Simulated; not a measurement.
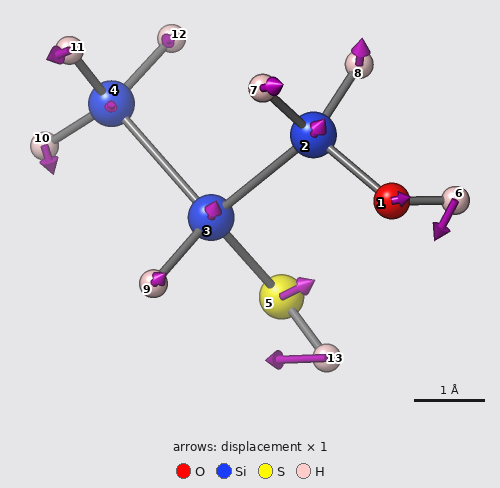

A relaxation of Si$_{3}$H$_{8}$SO. The starting structure is drawn; purple arrows show the displacements, at their true length. The two geometries are superimposed by the best rigid fit.

Style: ball-and-stick. Shown at a tilt.

The run was meant to prepare an end point of a later path (hydrogen shift) calculation, from a guessed geometry; whether the relaxed structure still is that end point isn't judged here.

Level of theory: RKS r2SCAN-D4/6-31G.

Input file:
```yaml
crystal:
  periodic: [false, false, false]
  atoms:
    - { symbol: O, position_ang: [-2.0842, 0.2081, 1.901] }
    - { symbol: Si, position_ang: [-0.782, -0.5183, 1.3052] }
    - { symbol: Si, position_ang: [0.2328, 0.7608, -0.3301] }
    - { symbol: Si, position_ang: [1.9971, -0.5908, -1.1363] }
    - { symbol: S, position_ang: [-1.1411, 1.3303, -1.8594] }
    - { symbol: H, position_ang: [-2.9868, -0.1028, 1.6125] }
    - { symbol: H, position_ang: [0.1696, -0.7762, 2.4414] }
    - { symbol: H, position_ang: [-1.1916, -1.7913, 0.7323] }
    - { symbol: H, position_ang: [0.8278, 2.0316, 0.3057] }
    - { symbol: H, position_ang: [2.7072, 0.0867, -2.1722] }
    - { symbol: H, position_ang: [2.8527, -0.9796, -0.0226] }
    - { symbol: H, position_ang: [1.3697, -1.8434, -1.6833] }
    - { symbol: H, position_ang: [-1.9509, 2.1501, -1.0795] }
basis:
  gaussian: { orbitals: "6-31G" }
hamiltonian:
  xc: r2scan
  dispersion: d4
relax:
  f_tol: 0.02
  max_steps: 50
```

Run as
```bash
dft run input.yaml --threads 2 --pin off --max-ram 3072MiB --backend cpu --events-out ev --progress --plain --runs-dir out
```

Atoms of which element are displaced furthest, and by how much?

Hydrogen: up to 1.11 Å, against 0.64 Å for sulfur.

What did the optimiser do to the structure, and how much energy did it gain?

The atom that moves furthest after the best rigid fit is H13 (1.11 Å). By element the largest moves are H 1.11 Å, S 0.64 Å, Si 0.38 Å, O 0.30 Å. Some distances before and after: Si3–S5 2.133 → 2.288 Å, O1–Si2 1.606 → 1.736 Å, Si4–H10 1.427 → 1.502 Å, Si2–Si3 2.311 → 2.375 Å. Among the angles between lasting bonds that change: Si2–Si3–Si4 104.6° → 118.0°, Si2–Si3–S5 111.9° → 99.9°, O1–Si2–H8 108.3° → 112.9°. Among other motions, groups turn about Si3–S5 by about 85°, O1–Si2 by about 65°. Over 30 accepted moves (33 points after the start) the energy falls by 67.6 kJ/mol. The largest force component goes from 5.2 to 0.0098 eV/Å. The line search rejected the trial steps at points 5, 8, 11 of the run, counted from 0. The forces were under the threshold at step 22 (counted from 0), but the run went on from there.

Time and hardware: the r2SCAN-D4/6-31G relaxation behind this (13 atoms in its input) needed 2.6 min of wall time on 2 threads of Arm Neoverse V2, with a peak memory of 0.19 GiB. The host was shared with other jobs. The program was a development build.
